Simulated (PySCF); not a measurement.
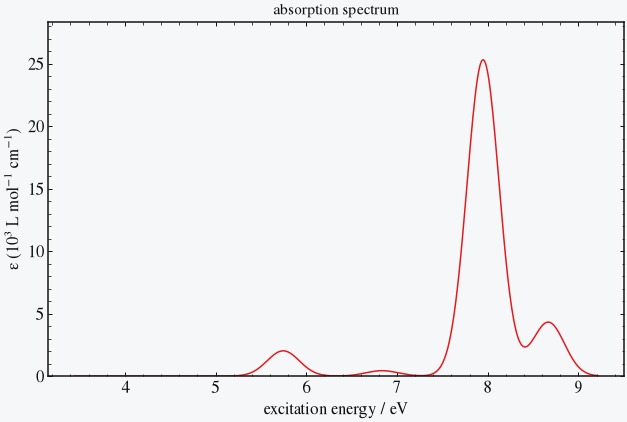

Computed absorption of C₂BrF₃O, SMILES O=C(Br)C(F)(F)F. Vertical TDDFT excitations, PBE0/def2-SVPD in PySCF 2.14.0, at a GFN2-xTB geometry (no frequency check), gas phase. The lowest 8 singlet states are shown; each is broadened by a Gaussian of 1/e half-width 0.25 eV.

### Where is the maximum of the broadened curve, and how high is it?

At about 8.0 eV (156 nm), with ε near 25000 L mol⁻¹ cm⁻¹.

### Does any vertical transition fall in the visible?

No singlet lies below 3.1 eV (beyond 400 nm), so at this level no vertical transition falls in the visible.

### Which of the computed transitions is the brightest, and what character does the calculation give it?

S6 at 7.95 eV (156 nm), f = 0.391, mainly HOMO−2 → LUMO+1 (73 %).

Note: the tight-binding geometry is rougher than a DFT one and adds to the error; spin-orbit coupling is left out, and with Br it can shift these levels and split any degenerate set; core orbitals are frozen in the response.

Timing: the TDDFT PBE0/def2-SVPD run behind this (7 atoms in its input) took 25 s on one thread of Arm Neoverse V1, with a peak memory of 0.71 GiB. The host was shared with other jobs, which can slow a run.
